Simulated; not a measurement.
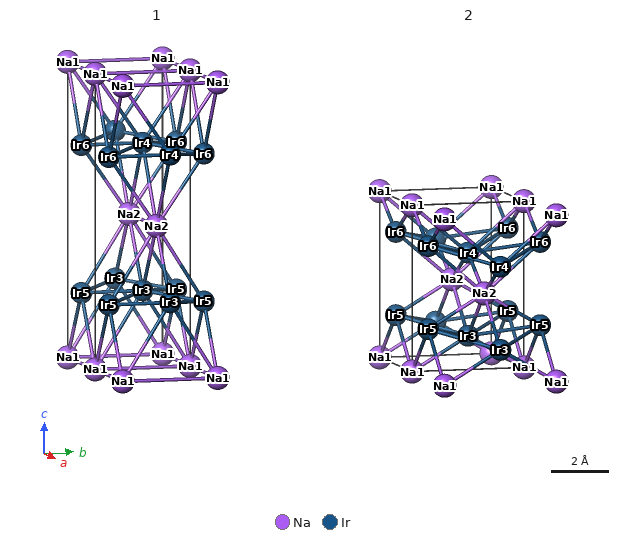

Two geometries of solid NaIr2 (built on the tetragonal zirconia_137 type) (coarse preliminary run), drawn at one scale. One is the start of a relaxation, the other its converged end. A ball-and-stick model of the cell of the calculation, repeated 2 × 1 × 1 with one cell outlined, seen slightly off an axis.

Computed with an electronic-structure code, DFT PBE, scalar-relativistic, plane waves, PAW. Set-up: plane-wave cutoff 420 eV; k-point mesh 4 × 4 × 4; occupations gaussian; smearing width 0.1 eV; no spin polarisation; cell and atoms relaxed; force threshold 0.04 eV/Å; at most 70 steps.

Which of the two is the end point?

Answer. Structure 1 is the relaxed one. Case: tetragonal zirconia type (P4_2/nmc, No. 137). The largest moves relative to the cell, 0.62 Å, are those of Ir3, Ir4, Ir5 and Ir6. Ir3 goes along +c. Na stays in place. The volume changes by +28.0 %, with a = b 4.132 → 3.507 Å (−15.1 %), c 5.949 → 10.572 Å (+77.7 %). Among the contacts that change: Na1–Ir3 2.393 → 3.272 Å, Na1–Na1 4.132 → 3.507 Å, Ir3–Ir5 2.975 → 2.492 Å, Na1–Ir4 2.718 → 3.073 Å. The space group stays P4_2/nmc (No. 137). After 27 accepted moves (32 points after the start) the energy has fallen by 1399 meV per atom. The largest force component goes from 2.3 to 0.0015 eV/Å. Pressure: 3.98 GPa at the start and −0.07 GPa at the end. The line search rejected the trial steps at points 12, 13 of the run, counted from 0. At 3 points the geometry stayed and the basis and grid were re-selected for the new cell (energy shift of 201 meV per atom at most each time).

Limits of the set-up: the k-point mesh may be coarse for a cell with partly filled bands.

Timing: the PBE cell relaxation behind this (6 atoms in its input) took 1.8 min on one thread of Intel Xeon 6975P-C (Granite Rapids), with a peak memory of 0.47 GiB. Launch command: `dft run input.yaml --threads 1 --pin off --max-ram 2560MiB --backend cpu --events-out ev --progress --plain --runs-dir out`. The host was shared with other jobs. The program was a development build.
